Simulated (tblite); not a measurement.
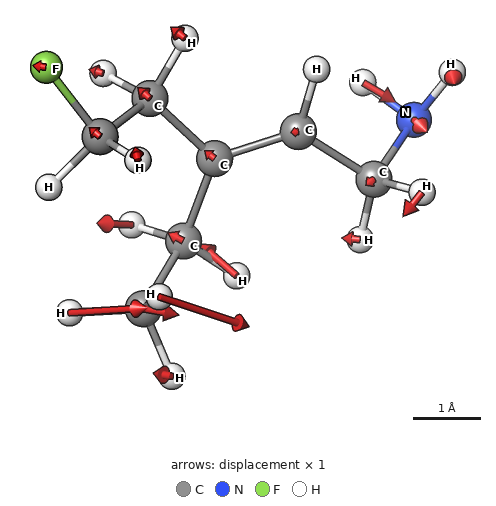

A relaxation of C₇H₁₄FN. The starting structure is drawn; red arrows show the displacements, at their true length. The two geometries are superimposed by the best rigid fit.

A ball-and-stick model, seen at a tilt.

The calculation used tblite 0.8.0, GFN2-xTB geometry optimisation, gas phase. 

> Atoms of which element are displaced furthest, and by how much?

Hydrogen: up to 1.73 Å, against 0.57 Å for carbon.

> What did the optimiser do to the structure, and how much energy did it gain?

The atom that moves furthest after the best rigid fit is an H atom (1.73 Å). By element the largest moves are H 1.73 Å, C 0.57 Å, N 0.44 Å, F 0.22 Å. Among the contacts that change: H–N 1.072 → 1.015 Å, C–H 1.144 → 1.088 Å, C–C 1.486 → 1.526 Å, H–N 1.052 → 1.015 Å. Bond angles that change, for instance: C–C–H 118.0° → 111.2°, C–C–N 107.8° → 113.6°, C–C–C 115.5° → 120.4°. Among other motions, groups turn about C–C by about 45°, C–C by about 40°, C–N by about 25°. The energy falls by 17.2 kcal/mol in 164 geometry steps. The run took 4 s on 1 thread of Intel(R) Xeon(R) Processor @ 2.50GHz (shared host).
